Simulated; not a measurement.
# Neighbours in ZnH₂, shell by shell

ZnH₂, trigonal, space group P3̄m1 (No. 164), a = 2.737 Å and c = 4.313 Å. The picture shows the structure after relaxing cell and atoms with PBEsol.

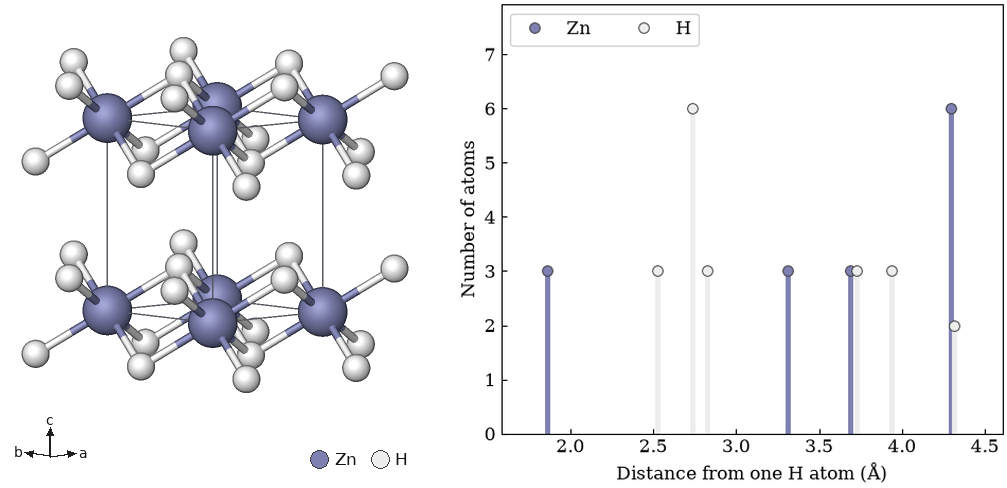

Counting outward from one H, the atoms come in shells: 3 Zn at 1.86 Å, 3 H at 2.52 Å, 6 H at 2.74 Å and 3 H at 2.83 Å. A pair distribution function has its peaks at these distances, each broadened by the atoms' motion. The nearest other H atoms lie 2.52 Å away, 1.36 times as far as the first shell.

| distance (Å) | element | atoms |
| --- | --- | --- |
| 1.862 | Zn | 3 |
| 2.524 | H | 3 |
| 2.737 | H | 6 |
| 2.828 | H | 3 |
| 3.310 | Zn | 3 |
| 3.685 | Zn | 3 |
| 3.723 | H | 3 |
| 3.936 | H | 3 |
| 4.295 | Zn | 6 |
| 4.313 | H | 2 |

This arrangement was built for the calculation; it isn't taken from a measured crystal.

Measured cost: 2.7 s on 2 threads of Arm Neoverse V1, shared host (cell relaxation, PBEsol, ZnH2, 3 atoms, k-mesh 12×12×6, cutoff 420 eV).
